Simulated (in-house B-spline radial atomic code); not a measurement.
The Po⁸⁺ ion in the configuration [Xe] 4f14 5d8 (high spin). The calculation used an in-house B-spline radial code at this level: scalar-relativistic (spin-free one-electron X2C) PBEsol, spin-polarised, spherical fractional occupations, Fermi nucleus, basis-set limit. Radial functions and radii carry no picture-change correction.

Wanted: the radial probability densities P² of 5p up and 5d up.

5p up: outer maximum at 0.833 bohr, ⟨r⟩ = 0.901 bohr, 3 nodes, eigenvalue −217.2 eV; 5d up: outer maximum at 0.973 bohr, ⟨r⟩ = 1.09 bohr, 2 nodes, eigenvalue −140.0 eV.

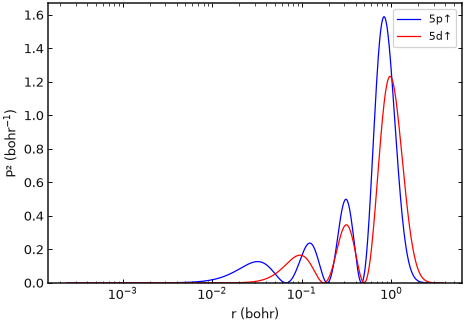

Timing: the calculation behind this took 0.54 s of wall time on one thread (processor not recorded).
